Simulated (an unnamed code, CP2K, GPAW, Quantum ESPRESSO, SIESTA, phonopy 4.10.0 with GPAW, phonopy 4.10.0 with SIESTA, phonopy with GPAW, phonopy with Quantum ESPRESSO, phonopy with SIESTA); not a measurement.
# KBeI3 (Pm-3m): frozen phonons in the unit cell, part 2 of 3

Is this structure of KBeI3 (Pm-3m) stable at the zone centre, and do the programs agree?

Quantum ESPRESSO 7.5; DFT LDA, scalar-relativistic, plane waves, JTH PAW pseudopotentials (first level; the others are named where they enter).

So far, highest optical zone-centre mode (no LO-TO term) (cm⁻¹): step 5 (force constants by phonopy, Quantum ESPRESSO LDA (own cell)) 87.0.

The structure was built from a prototype and need not be the compound's stable phase.

## Step 7: Forces on displaced atoms, GPAW LDA (own cell)

Level of this step: DFT LDA, scalar-relativistic, plane waves, GPAW PAW setups (GPAW).

Contents of forces.py:

```python
import os
import numpy as np
from ase.io import read, write
from gpaw import GPAW, PW, FermiDirac
from glob import glob
from ase.parallel import parprint, world

def calculator(label):
    return GPAW(mode=PW(650), xc='LDA', kpts={'size': (8, 8, 8), 'gamma': True}, occupations=FermiDirac(0.1),
                convergence={'forces': 1e-4, 'density': 1e-7}, maxiter=200, txt=label + '.txt')

forces = []
for name in sorted(glob('POSCAR-*')):
    atoms = read(name, format='vasp')
    atoms.calc = calculator(name.replace('POSCAR', 'disp'))
    forces.append(atoms.get_forces())
    parprint(name, 'energy', round(atoms.get_potential_energy(), 6), 'eV  largest force', round(float(abs(forces[-1]).max()), 5), 'eV/A', flush=True)
if world.rank == 0:
    np.save('forces.npy', np.array(forces))
```

Contents of POSCAR:

```
K  Be I 
 1.0000000000000000
     5.3415535999999966    0.0000000000000000    0.0000000000000000
     0.0000000000000000    5.3415535999999966    0.0000000000000000
     0.0000000000000000    0.0000000000000000    5.3415535999999966
 K   Be  I  
   1   1   3
Direct
  0.0000000000000000  0.0000000000000000  0.0000000000000000
  0.5000000000000000  0.5000000000000000  0.5000000000000000
  0.5000000000000000  0.5000000000000000  0.0000000000000000
  0.5000000000000000  0.0000000000000000  0.5000000000000000
  0.0000000000000000  0.5000000000000000  0.5000000000000000
```

Contents of displace.py:

```python
import phonopy
from phonopy.interface.calculator import read_crystal_structure, write_supercells_with_displacements

cell, info = read_crystal_structure('POSCAR', interface_mode='vasp')
ph = phonopy.Phonopy(cell, supercell_matrix=[1, 1, 1], primitive_matrix='P')
ph.generate_displacements(distance=0.02)
write_supercells_with_displacements('vasp', ph.supercell, ph.supercells_with_displacements)
ph.save('phonopy_disp.yaml')
print(len(ph.supercells_with_displacements), 'displaced supercells of', len(ph.supercell), 'atoms')
```

Command:

```
$ python displace.py
$ mpirun -n 4 gpaw python forces.py
```

Output:

```text
POSCAR-001 energy -14.820025 eV  largest force 0.007 eV/A
POSCAR-002 energy -14.82053 eV  largest force 0.04274 eV/A
POSCAR-003 energy -14.819868 eV  largest force 0.02249 eV/A
```

Hardware: 4 MPI ranks of Arm Neoverse V1, shared host.

Worked out from the results:

* net force left over, by displaced cell: 1.00e-5, 0, 1.00e-5 eV/Å

The largest force components lie between 0.007 and 0.043 eV/Å. The forces are taken at 650 eV, well under the cutoff of the relaxation, so they carry a larger basis error.

## Step 8: Force constants by phonopy, GPAW LDA (own cell)

Contents of phonons.py:

```python
import numpy as np
import phonopy

ph = phonopy.load('phonopy_disp.yaml', produce_fc=False, is_nac=False)
f = np.load('forces.npy')
ph.forces = f - f.mean(axis=1, keepdims=True)
ph.produce_force_constants()
ph.symmetrize_force_constants()
ph.run_qpoints([[0, 0, 0]])
print('THz', np.round(ph.qpoints.frequencies[0], 3))
ph.set_irreps([0, 0, 0], degeneracy_tolerance=0.05)
ph.show_irreps()
```

Command:

```
$ python phonons.py
```

Output:

```text
THz [-7.732 -7.732 -7.732 -0.    -0.     0.     1.071  1.071  1.071  1.541
  1.541  1.541  2.623  2.623  2.623]

-------------------------------
  Irreducible representations
-------------------------------
q-point: [0. 0. 0.]
Point group: m-3m
Point group at q-point: m-3m

Original rotation matrices:

     1         2         3         4         5         6
 --------  --------  --------  --------  --------  --------
  1  0  0  -1  0  0   0 -1  0   0  1  0  -1  0  0   1  0  0
  0  1  0   0 -1  0   1  0  0  -1  0  0   0 -1  0   0  1  0
  0  0  1   0  0 -1   0  0  1   0  0 -1   0  0  1   0  0 -1

     7         8         9        10        11        12
 --------  --------  --------  --------  --------  --------
  0  1  0   0 -1  0   1  0  0  -1  0  0   0 -1  0   0  1  0
 -1  0  0   1  0  0   0 -1  0   0  1  0  -1  0  0   1  0  0
  0  0  1   0  0 -1   0  0 -1   0  0  1   0  0 -1   0  0  1

    13        14        15        16        17        18
 --------  --------  --------  --------  --------  --------
 -1  0  0   1  0  0   0  1  0   0 -1  0   0  0  1   0  0 -1
  0  1  0   0 -1  0   1  0  0  -1  0  0   1  0  0  -1  0  0
  0  0 -1   0  0  1   0  0 -1   0  0  1   0  1  0   0 -1  0

    19        20        21        22        23        24
 --------  --------  --------  --------  --------  --------
  0  0  1   0  0 -1   0  0  1   0  0 -1   0  0  1   0  0 -1
  0 -1  0   0  1  0  -1  0  0   1  0  0   0  1  0   0 -1  0
  1  0  0  -1  0  0   0 -1  0   0  1  0  -1  0  0   1  0  0

    25        26        27        28        29        30
 --------  --------  --------  --------  --------  --------
  0  0 -1   0  0  1   0  0 -1   0  0  1   0  0 -1   0  0  1
  1  0  0  -1  0  0   0 -1  0   0  1  0  -1  0  0   1  0  0
  0 -1  0   0  1  0  -1  0  0   1  0  0   0  1  0   0 -1  0

    31        32        33        34        35        36
 --------  --------  --------  --------  --------  --------
  0  0 -1   0  0  1   0  1  0   0 -1  0   1  0  0  -1  0  0
[...]
37        38        39        40        41        42
 --------  --------  --------  --------  --------  --------
[...]
43        44        45        46        47        48
 --------  --------  --------  --------  --------  --------
[...]
Transformation matrix:

 1.000  0.000  0.000
 0.000  1.000  0.000
 0.000  0.000  1.000

Rotation matrices after transformation matrix:

     E         i        C4        S4       C4^2       sgh
 --------  --------  --------  --------  --------  --------
[...]
C4        S4       C4^2       sgh       C2        sgd
 --------  --------  --------  --------  --------  --------
[...]
C4^2       sgh       C2        sgd       C3        S6
 --------  --------  --------  --------  --------  --------
[...]
C2        sgd       C3        S6        C4        S4
 --------  --------  --------  --------  --------  --------
[...]
C3        S6        C2        sgd       C3        S6
 --------  --------  --------  --------  --------  --------
[...]
C4        S4        C3        S6        C4        S4
 --------  --------  --------  --------  --------  --------
[...]
0  1  0   0 -1  0   0  0  1   0  0 -1   0  0  1   0  0 -1
  1  0  0  -1  0  0   1  0  0  -1  0  0   0 -1  0   0  1  0

    C3        S6        C2        sgd       C3        S6
 --------  --------  --------  --------  --------  --------
  0 -1  0   0  1  0  -1  0  0   1  0  0   0 -1  0   0  1  0
  0  0  1   0  0 -1   0  0  1   0  0 -1   0  0 -1   0  0  1
 -1  0  0   1  0  0   0  1  0   0 -1  0   1  0  0  -1  0  0

    C2        sgd       C3        S6        C4        S4
 --------  --------  --------  --------  --------  --------
 -1  0  0   1  0  0   0  1  0   0 -1  0   1  0  0  -1  0  0
  0  0 -1   0  0  1   0  0 -1   0  0  1   0  0 -1   0  0  1
  0 -1  0   0  1  0  -1  0  0   1  0  0   0  1  0   0 -1  0

Character table:

  1 (  -7.732): T1u
    ( 3,   0.0) ( 3, 180.0) ( 1,   0.0) ( 1, 180.0) ( 1, 180.0) ( 1,   0.0)
    ( 1,   0.0) ( 1, 180.0) ( 1, 180.0) ( 1,   0.0) ( 1, 180.0) ( 1,   0.0)
    ( 1, 180.0) ( 1,   0.0) ( 1, 180.0) ( 1,   0.0) ( 0,   0.0) ( 0,   0.0)
    ( 1, 180.0) ( 1,   0.0) ( 0,   0.0) ( 0,   0.0) ( 1,   0.0) ( 1, 180.0)
    ( 0,   0.0) ( 0,   0.0) ( 1, 180.0) ( 1,   0.0) ( 0,   0.0) ( 0,   0.0)
    ( 1,   0.0) ( 1, 180.0) ( 0,   0.0) ( 0,   0.0) ( 1,   0.0) ( 1, 180.0)
    ( 0,   0.0) ( 0,   0.0) ( 1, 180.0) ( 1,   0.0) ( 0,   0.0) ( 0,   0.0)
    ( 1, 180.0) ( 1,   0.0) ( 0,   0.0) ( 0,   0.0) ( 1,   0.0) ( 1, 180.0)

  4 (  -0.000): T1u
    ( 3,   0.0) ( 3, 180.0) ( 1,   0.0) ( 1, 180.0) ( 1, 180.0) ( 1,   0.0)
    ( 1,   0.0) ( 1, 180.0) ( 1, 180.0) ( 1,   0.0) ( 1, 180.0) ( 1,   0.0)
    ( 1, 180.0) ( 1,   0.0) ( 1, 180.0) ( 1,   0.0) ( 0,   0.0) ( 0,   0.0)
    ( 1, 180.0) ( 1,   0.0) ( 0,   0.0) ( 0,   0.0) ( 1,   0.0) ( 1, 180.0)
    ( 0,   0.0) ( 0,   0.0) ( 1, 180.0) ( 1,   0.0) ( 0,   0.0) ( 0,   0.0)
    ( 1,   0.0) ( 1, 180.0) ( 0,   0.0) ( 0,   0.0) ( 1,   0.0) ( 1, 180.0)
    ( 0,   0.0) ( 0,   0.0) ( 1, 180.0) ( 1,   0.0) ( 0,   0.0) ( 0,   0.0)
    ( 1, 180.0) ( 1,   0.0) ( 0,   0.0) ( 0,   0.0) ( 1,   0.0) ( 1, 180.0)

  7 (   1.071): T2u
[...]
10 (   1.541): T1u
[...]
13 (   2.623): T1u
    ( 3,   0.0) ( 3, 180.0) ( 1,   0.0) ( 1, 180.0) ( 1, 180.0) ( 1,   0.0)
    ( 1,   0.0) ( 1, 180.0) ( 1, 180.0) ( 1,   0.0) ( 1, 180.0) ( 1,   0.0)
    ( 1, 180.0) ( 1,   0.0) ( 1, 180.0) ( 1,   0.0) ( 0,   0.0) ( 0,   0.0)
    ( 1, 180.0) ( 1,   0.0) ( 0,   0.0) ( 0,   0.0) ( 1,   0.0) ( 1, 180.0)
    ( 0,   0.0) ( 0,   0.0) ( 1, 180.0) ( 1,   0.0) ( 0,   0.0) ( 0,   0.0)
    ( 1,   0.0) ( 1, 180.0) ( 0,   0.0) ( 0,   0.0) ( 1,   0.0) ( 1, 180.0)
    ( 0,   0.0) ( 0,   0.0) ( 1, 180.0) ( 1,   0.0) ( 0,   0.0) ( 0,   0.0)
    ( 1, 180.0) ( 1,   0.0) ( 0,   0.0) ( 0,   0.0) ( 1,   0.0) ( 1, 180.0)
```

Numbers from this step:

| Item | Value |
| --- | --- |
| highest optical zone-centre mode (no LO-TO term) | 87.49 cm⁻¹ |
| lowest optical zone-centre mode | -257.9 cm⁻¹ |

No LO-TO term; unit eigenvectors of the mass-weighted matrix. Modes at Γ, with each element's share of the kinetic energy (negative means imaginary):

```tsv
mode	frequency (cm⁻¹)	symmetry	K %	Be %	I %
1	-257.9	T1u	0	97	3
2	-257.9	T1u	0	97	3
3	-257.9	T1u	0	97	3
4	0.0	T1u	9	2	89
5	0.0	T1u	9	2	89
6	0.0	T1u	9	2	89
7	35.7	T2u	0	0	100
8	35.7	T2u	0	0	100
9	35.7	T2u	0	0	100
10	51.4	T1u	90	0	9
11	51.4	T1u	90	0	9
12	51.4	T1u	90	0	10
13	87.5	T1u	1	0	99
14	87.5	T1u	1	0	99
15	87.5	T1u	1	0	99
```

The highest optical mode goes from 87.0 cm⁻¹ in the first level to 87.5 cm⁻¹, in a cell 0.3 % larger.

## Step 9: Side by side: Quantum ESPRESSO LDA JTH PAW 50 (own cell) and GPAW LDA 650 (own cell)

Modes are matched by rank at each shared wavevector, so modes of unlike symmetry can be paired where their order differs.

Numbers from this step:

```
root-mean-square difference : 0.86 cm⁻¹
largest difference          : 1.64 cm⁻¹
```

Mode numbers are those of the first run; the acoustic modes at Γ are left out. Frequencies side by side, by row:

```tsv
q (reciprocal lattice)	mode	Quantum ESPRESSO LDA JTH PAW 50 (own cell) (cm⁻¹)	GPAW LDA 650 (own cell) (cm⁻¹)
0 0 0	1	-257.8	-257.9
0 0 0	2	-257.8	-257.9
0 0 0	3	-257.8	-257.9
0 0 0	7	35.55	35.71
0 0 0	8	35.55	35.71
0 0 0	9	35.55	35.71
0 0 0	10	53.03	51.39
0 0 0	11	53.03	51.39
0 0 0	12	53.03	51.39
0 0 0	13	87.04	87.49
0 0 0	14	87.04	87.49
0 0 0	15	87.04	87.49
```

The largest difference on the solved modes is 1.64 cm⁻¹, 0.64 % of the first level's largest frequency in size.

## Step 10: Forces on displaced atoms, SIESTA LDA DZP

Strictly confined atomic orbitals (DZP) keep the basis small; forces then carry an error of the basis and a ripple from the real-space grid.

This step: DFT LDA, numerical atomic orbitals (DZP), PseudoDojo norm-conserving pseudopotentials converted to PSML (SIESTA 5.4.2).

Contents of forces.py:

```python
import os
import numpy as np
from ase.io import read, write
from ase.units import Rydberg
from ase.calculators.siesta import Siesta
from ase.calculators.siesta.parameters import Species
from glob import glob

def calculator(label):
    return Siesta(label='siesta', directory=label, command='mpirun -n 4 siesta < PREFIX.fdf > PREFIX.out', xc='PW92', basis_set='DZP',
                  energy_shift=0.002 * Rydberg, mesh_cutoff=800 * Rydberg, spin='non-polarized', pseudo_path=os.path.abspath('pseudo'), symlink_pseudos=True,
                  species=[Species(symbol=e, basis_set='DZP', pseudopotential=e + '.psml') for e in ['K', 'Be', 'I']],
                  fdf_arguments={'kgrid.MonkhorstPack': ['8 0 0 0.0', '0 8 0 0.0', '0 0 8 0.0'], 'SCF.DM.Tolerance': 1e-6, 'MaxSCFIterations': 200, 'SCF.MustConverge': True,
                                 'ElectronicTemperature': '0.1 eV', 'SCF.Mixer.Weight': 0.2, 'SCF.Mixer.History': 8, 'Diag.ParallelOverK': True, 'PAO.Polarization.NonPerturbative': True,
                                 'Grid.CellSampling': ['0.5 0.5 0.0', '0.5 0.0 0.5', '0.0 0.5 0.5']})

forces = []
for name in sorted(glob('POSCAR-*')):
    atoms = read(name, format='vasp')
    atoms.calc = calculator(name.replace('POSCAR', 'disp'))
    forces.append(atoms.get_forces())
    print(name, 'energy', round(atoms.get_potential_energy(), 6), 'eV  largest force', round(float(abs(forces[-1]).max()), 5), 'eV/A', flush=True)
np.save('forces.npy', np.array(forces))
```

Contents of POSCAR:

```
K  Be I 
 1.0000000000000000
     5.3366519999999982    0.0000000000000000    0.0000000000000000
     0.0000000000000000    5.3366519999999982    0.0000000000000000
     0.0000000000000000    0.0000000000000000    5.3366519999999982
 K   Be  I  
   1   1   3
Direct
  0.0000000000000000  0.0000000000000000  0.0000000000000000
  0.5000000000000000  0.5000000000000000  0.5000000000000000
  0.5000000000000000  0.5000000000000000  0.0000000000000000
  0.5000000000000000  0.0000000000000000  0.5000000000000000
  0.0000000000000000  0.5000000000000000  0.5000000000000000
```

displace.py is that of step 7.

Command:

```
$ python displace.py
$ python forces.py
```

Output:

```text
POSCAR-001 energy -2254.807415 eV  largest force 0.0147 eV/A
POSCAR-002 energy -2254.807985 eV  largest force 0.04141 eV/A
POSCAR-003 energy -2254.807292 eV  largest force 0.02629 eV/A
```

Numbers from this step:

| Quantity | Value |
| --- | --- |
| net force left over, by displaced cell | 0, 2.00e-5, 1.00e-5 eV/Å |

The largest force components lie between 0.015 and 0.041 eV/Å.

## Step 11: Force constants by phonopy, SIESTA LDA DZP

phonons.py is that of step 8.

Command:

```
$ python phonons.py
```

Output:

```text
THz [-7.612 -7.612 -7.612 -0.     0.     0.     1.3    1.3    1.3    2.178
  2.178  2.178  2.841  2.841  2.841]

-------------------------------
  Irreducible representations
-------------------------------
q-point: [0. 0. 0.]
Point group: m-3m
Point group at q-point: m-3m

Original rotation matrices:

     1         2         3         4         5         6
 --------  --------  --------  --------  --------  --------
  1  0  0  -1  0  0   0 -1  0   0  1  0  -1  0  0   1  0  0
  0  1  0   0 -1  0   1  0  0  -1  0  0   0 -1  0   0  1  0
  0  0  1   0  0 -1   0  0  1   0  0 -1   0  0  1   0  0 -1

     7         8         9        10        11        12
 --------  --------  --------  --------  --------  --------
[...]
13        14        15        16        17        18
 --------  --------  --------  --------  --------  --------
[...]
37        38        39        40        41        42
[...]
43        44        45        46        47        48
[...]
Transformation matrix:

 1.000  0.000  0.000
 0.000  1.000  0.000
[...]
C2        sgd       C3        S6        C4        S4
[...]
C3        S6        C2        sgd       C3        S6
[...]
C4        S4        C3        S6        C4        S4
[...]
C3        S6        C2        sgd       C3        S6
 --------  --------  --------  --------  --------  --------
[...]
C2        sgd       C3        S6        C4        S4
 --------  --------  --------  --------  --------  --------
[...]
0  0 -1   0  0  1   0  0 -1   0  0  1   0  0 -1   0  0  1
  0 -1  0   0  1  0  -1  0  0   1  0  0   0  1  0   0 -1  0

Character table:

  1 (  -7.612): T1u
    ( 3,   0.0) ( 3, 180.0) ( 1,   0.0) ( 1, 180.0) ( 1, 180.0) ( 1,   0.0)
    ( 1,   0.0) ( 1, 180.0) ( 1, 180.0) ( 1,   0.0) ( 1, 180.0) ( 1,   0.0)
    ( 1, 180.0) ( 1,   0.0) ( 1, 180.0) ( 1,   0.0) ( 0,   0.0) ( 0,   0.0)
[...]
4 (  -0.000): T1u
[...]
7 (   1.300): T2u
[...]
10 (   2.178): T1u
[...]
13 (   2.841): T1u
[...]
( 0,   0.0) ( 0,   0.0) ( 1, 180.0) ( 1,   0.0) ( 0,   0.0) ( 0,   0.0)
    ( 1, 180.0) ( 1,   0.0) ( 0,   0.0) ( 0,   0.0) ( 1,   0.0) ( 1, 180.0)
```

Numbers from this step:

| Item | Value |
| --- | --- |
| highest optical zone-centre mode (no LO-TO term) | 94.76 cm⁻¹ |
| lowest optical zone-centre mode | -253.9 cm⁻¹ |

No LO-TO term; unit eigenvectors of the mass-weighted matrix. Modes at Γ, with each element's share of the kinetic energy (negative means imaginary):

```tsv
mode	frequency (cm⁻¹)	symmetry	K %	Be %	I %
1	-253.9	T1u	0	97	3
2	-253.9	T1u	0	97	3
3	-253.9	T1u	0	97	3
4	0.0	T1u	9	2	89
5	0.0	T1u	9	2	89
6	0.0	T1u	9	2	89
7	43.4	T2u	0	0	100
8	43.4	T2u	0	0	100
9	43.4	T2u	0	0	100
10	72.7	T1u	82	0	17
11	72.7	T1u	82	0	17
12	72.7	T1u	82	0	17
13	94.8	T1u	9	0	91
14	94.8	T1u	9	0	91
15	94.8	T1u	9	0	91
```

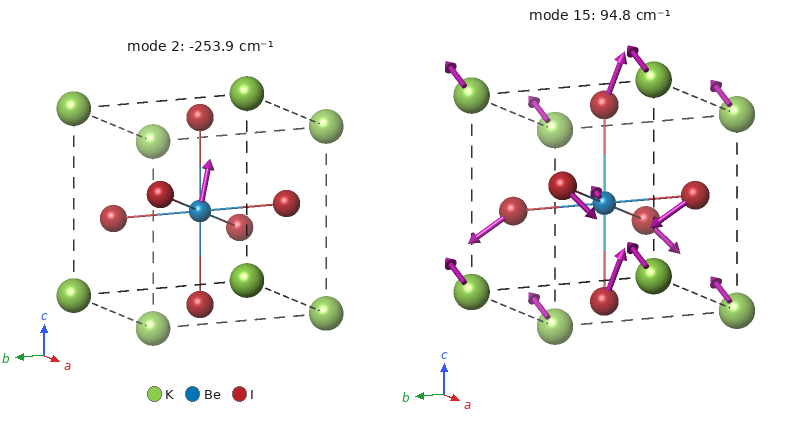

Displacement patterns of modes 2 and 15 at Γ; arrows are exaggerated. Some periodic images of atoms are drawn too.

The highest optical mode goes from 87 cm⁻¹ in the first level to 95 cm⁻¹ in the same cell.

## Step 12: Side by side: Quantum ESPRESSO LDA JTH PAW 50 (own cell) and SIESTA LDA DZP

Worked out from the results:

* root-mean-square difference: 11.42 cm⁻¹
* largest difference: 19.63 cm⁻¹

(Continued in part 3 of 3.)

[Host names and launcher messages were left out of these logs when they were recorded.]

[Logs are printed without paths, hosts, clocks, repeated set-up lines and the standing remarks that a program may print on its own settings, such as how far it seeks lower states.]

[Hosts, paths, dates, database ids (printed as entryN), source tags and the programs' standing remarks are cut or masked in the printed files.]
